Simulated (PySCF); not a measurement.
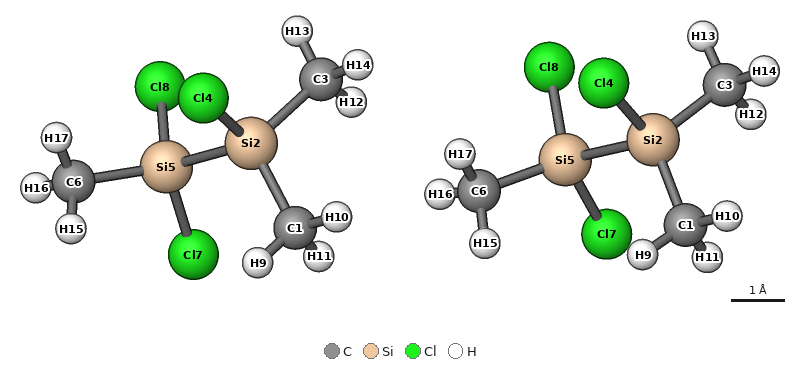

Two geometries of C3H9Cl3Si2, drawn at one scale. One is the start of a relaxation, the other its converged end. The picture is a ball-and-stick view, seen at a tilt.

All numbers below come from PBE0-D3(BJ)/def2-SVP geometry optimisation, gas phase (PySCF 2.14.0, density-fitted response routines). 

### Which of the two is the end point?

The right one is the relaxed one. The start comes from GFN2-xTB. The atom that moves furthest after the best rigid fit is Cl8 (0.53 Å). Largest moves by element: Cl 0.53 Å, H 0.41 Å, C 0.21 Å, Si 0.14 Å. Some distances before and after: Si2–Cl4 2.043 → 2.095 Å, Si5–C6 1.906 → 1.859 Å, Si5–Cl7 2.044 → 2.087 Å, C1–Si2 1.907 → 1.869 Å. Bond angles that change, for instance: Si2–Si5–Cl7 110.2° → 105.5°, Cl4–Si2–Si5 108.9° → 105.1°, C1–Si2–C3 109.7° → 113.0°. The energy falls by 0.194 eV in 19 geometry steps. The largest force component goes from 1.3 to 0.0096 eV/Å.

The PBE0-D3(BJ)/def2-SVP geometry optimisation behind this (17 atoms in its input) took 5.9 min (wall time) on one thread (processor not recorded).
